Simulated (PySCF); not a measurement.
```xyz
20
charge 0, multiplicity 1
B    -1.9699    0.8828    0.8658
P    -0.8674   -0.2193   -0.2155
C    -0.7589   -2.0644    0.0153
C     0.9057    0.2287   -0.5419
C     1.6810    0.2748    0.7621
C     1.0779    1.5990   -1.3282
H    -3.0435    0.5805    0.4994
H    -1.7667    0.5529    2.0269
H    -1.6353    2.0081    0.5794
H    -1.2841   -0.3353   -1.5457
H     0.1076   -2.4213   -0.5420
H    -1.6467   -2.5758   -0.4194
H    -0.6148   -2.3852    1.0823
H     1.3022   -0.5477   -1.1937
H     1.2032    1.0404    1.4155
H     2.6908    0.5089    0.5073
H     1.6466   -0.7652    1.2547
H     0.7215    2.4257   -0.6565
H     0.4499    1.4946   -2.2129
H     2.1275    1.7883   -1.6372
```

Geometry: a frame of a GFN2-xTB molecular-dynamics simulation, not a minimum.

Describe the molecule in this file.

It has 20 atoms: 4 carbon, 14 hydrogen, 1 boron and 1 phosphorus (C₄H₁₄BP). SMILES: `[BH3-][P@H+](C)C(C)C`. It has no ring. Among its groups: B–H bond. Coordination, clear cases only: 1 B tetrahedral; 4 C tetrahedral.

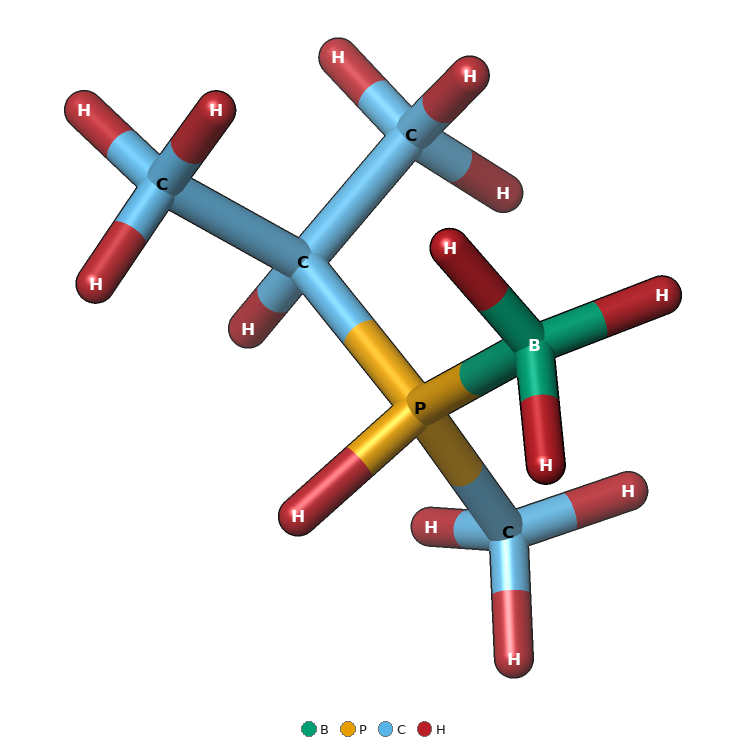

Run time: the PBE0/pcSseg-1 NMR shielding run behind this (20 atoms in its input) took 69 s of wall time on one thread (processor not recorded).
